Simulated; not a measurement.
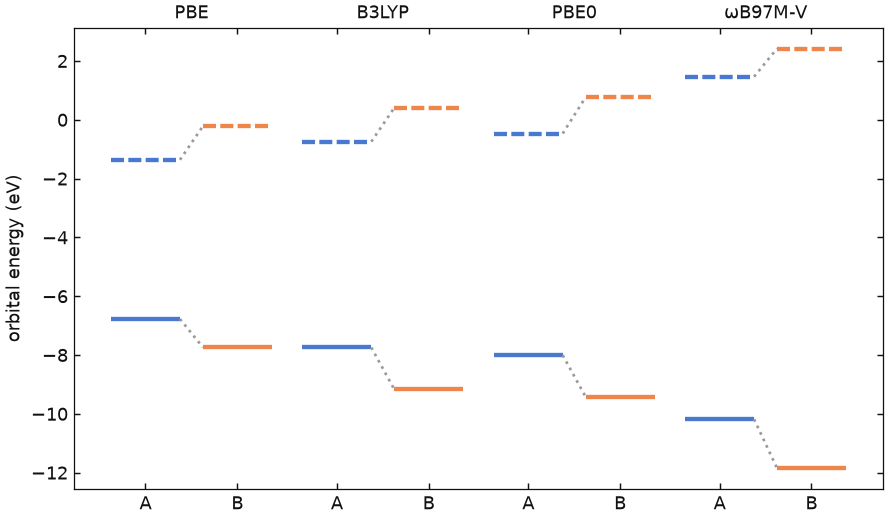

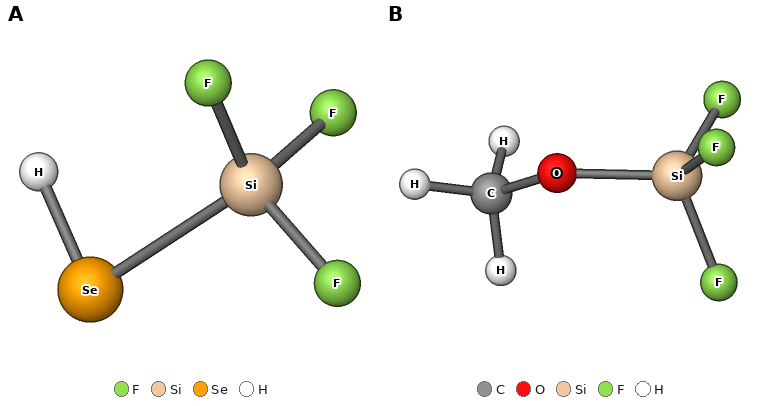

One change: A, SiHSeF₃ (SMILES F[Si](F)(F)[SeH]), becomes B, CH₃F₃OSi (SMILES CO[Si](F)(F)F). SeH on Si is replaced by CH₃O (bound through O). HOMO (solid) and LUMO (dashed) computed in def2-TZVPP at PBE0-D4/def2-TZVP geometries, both minima by their frequencies, gas phase. Empty levels above zero depend strongly on the basis.

> What does the change do to HOMO and LUMO?

PBE: the HOMO falls by 0.96 eV, the LUMO rises by 1.14 eV, and the separation goes from 5.41 to 7.52 eV. B3LYP: the HOMO falls by 1.43 eV, the LUMO rises by 1.15 eV, and the separation goes from 7.00 to 9.58 eV. PBE0: the HOMO falls by 1.42 eV, the LUMO rises by 1.24 eV, and the separation goes from 7.54 to 10.19 eV. ωB97M-V: the HOMO falls by 1.67 eV, the LUMO rises by 0.96 eV, and the separation goes from 11.65 to 14.27 eV.

> Do the functionals agree on the effect?

They agree on the direction for both levels; the HOMO shift lies between −1.67 and −0.96 eV and the LUMO shift between 0.96 and 1.24 eV, while the separations themselves differ by up to 6.8 eV between functionals.
